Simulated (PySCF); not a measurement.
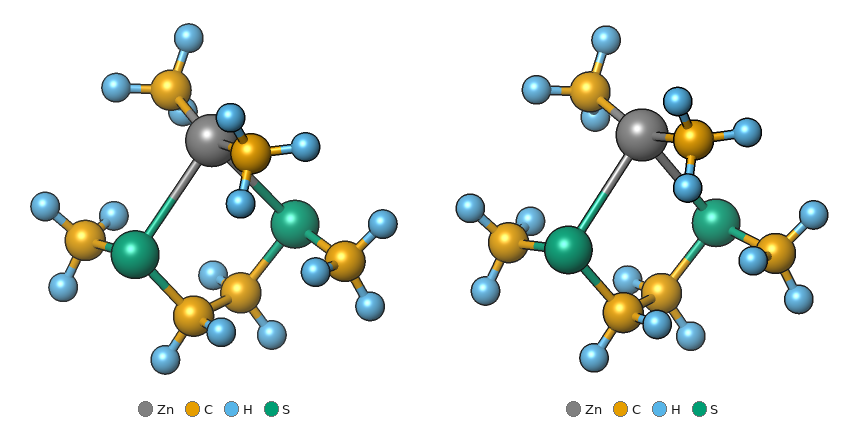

Two views of one molecule.

The geometry was computed by an optimisation with PBE0-D3(BJ)/def2-SVP. No frequency run is at hand to confirm it as a minimum.

### Which formula does it have?

C6H16S2Zn, 25 atoms: 6 carbon, 16 hydrogen, 2 sulfur and 1 zinc.

### Count the bonded pairs by element.

16 C–H, 4 C–S, 2 S–Zn, 2 C–Zn, 1 C–C.

### Write the SMILES.

C[S]1CC[S](C)->[Zn]<-1([CH3])[CH3]

Time and hardware: the PBE0-D3(BJ)/def2-SVP geometry optimisation behind this (25 atoms in its input) took 3 min on 2 threads of Intel Xeon at 2.6 GHz, with a peak memory of 1.4 GiB. The host was shared, so the time is rough.
